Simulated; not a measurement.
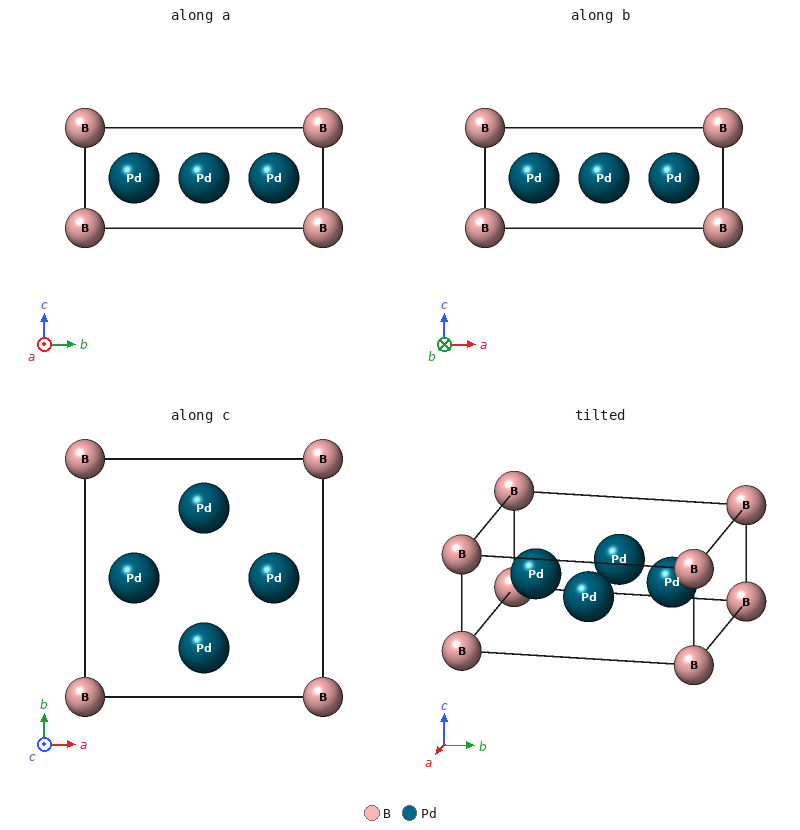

Shown here is a spheres-only view of the crystal, taken along the a axis, along the b axis, along the c axis and slightly off an axis. Thin lines show the conventional unit cell, with boundary atoms drawn in all their periodic places.

Lattice parameters: a = 6.0827 Å, b = 6.0827 Å, c = 2.5612 Å, α = 90.000°, β = 90.000°, γ = 90.000°.

Q: Convert the drawing into a CIF with its space group and independent sites, with free fractional coordinates to two decimals.

A:
```cif
data_structure
_symmetry_space_group_name_H-M 'P 4/m m m'
_symmetry_Int_Tables_number 123
_cell_length_a 6.0827
_cell_length_b 6.0827
_cell_length_c 2.5612
_cell_angle_alpha 90.000
_cell_angle_beta 90.000
_cell_angle_gamma 90.000
_cell_volume 94.76
loop_
_atom_site_label
_atom_site_type_symbol
_atom_site_symmetry_multiplicity
_atom_site_Wyckoff_symbol
_atom_site_fract_x
_atom_site_fract_y
_atom_site_fract_z
_atom_site_occupancy
B1 B 1 a 0.00 0.00 0.00 1
Pd1 Pd 4 o 0.79 0.50 0.50 1
```

Source of the structure: a random cell made by a generator, so it need not be a real form of the compound. Earlier steps of the study may have refined or changed the cell and positions. An electronic-structure calculation with the program was run on it.

Run time: the PBE single point behind this (5 atoms in its input) took 27 s of wall time on one thread of Arm Neoverse V1, with a peak memory of 0.43 GiB. Command: `dft run input.yaml --threads 1 --pin off --max-ram 2560MiB --backend cpu --events-out ev --progress --plain --runs-dir out`. The host was shared, and the program was a development build.
